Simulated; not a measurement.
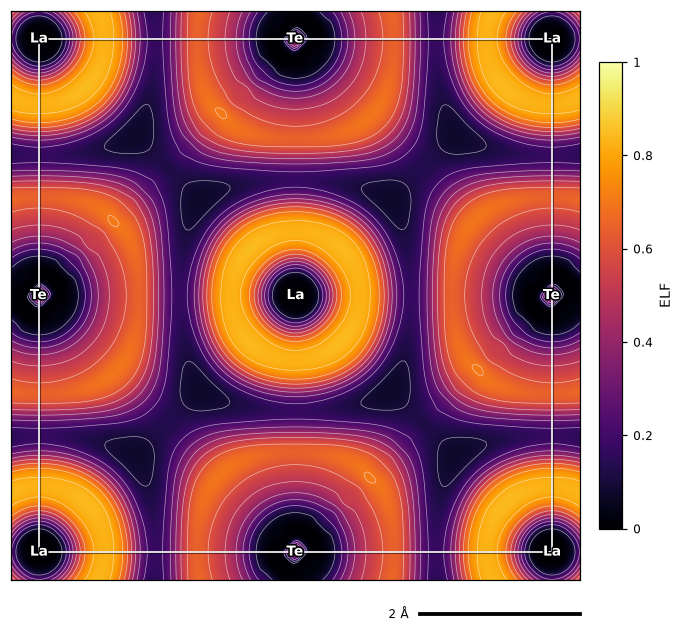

Figure 1: LaTe. ELF on the (001) plane of the conventional cell.

Space group Fm-3m; a generated structure, not necessarily the stable one; built by placing these elements on a known structure type; computed without spin polarisation.

Level of theory: DFT PBE, scalar-relativistic, plane waves, PAW.

In a PAW calculation such maps are meaningful between the atoms, not at the nuclei.

```cif
data_structure
_symmetry_space_group_name_H-M 'P 1'
_symmetry_Int_Tables_number 1
_cell_length_a 6.4296
_cell_length_b 6.4296
_cell_length_c 6.4296
_cell_angle_alpha 90.000
_cell_angle_beta 90.000
_cell_angle_gamma 90.000
_cell_volume 265.80
loop_
_atom_site_label
_atom_site_type_symbol
_atom_site_fract_x
_atom_site_fract_y
_atom_site_fract_z
_atom_site_occupancy
La1 La 0.50000 0.00000 0.00000 1
La2 La 0.00000 0.50000 0.00000 1
La3 La 0.00000 0.00000 0.50000 1
La4 La 0.50000 0.50000 0.50000 1
Te1 Te 0.00000 0.00000 0.00000 1
Te2 Te 0.50000 0.50000 0.00000 1
Te3 Te 0.50000 0.00000 0.50000 1
Te4 Te 0.00000 0.50000 0.50000 1
```

### Describe what can be read from this map.

- The plane passes through La and Te nuclei.
- La–Te (3.21 Å): the ELF peaks at about 0.65 in the valence shell of Te, 1.2 Å from its nucleus, and drops to about 0.15 between the two atoms.
- The features right at La lie inside the PAW spheres, where the map follows smoothed inner orbitals and isn't to be read closely.

The PBE single point behind this (2 atoms in its input) took 4.5 s of wall time on 2 threads of Intel Xeon Platinum 8488C (Sapphire Rapids). Command: `dft run input.yaml --threads 2 --pin off --max-ram 5120MiB --backend cpu --events-out ev --progress --plain --runs-dir out`. The host was shared, so the time is rough. The program was a development build.
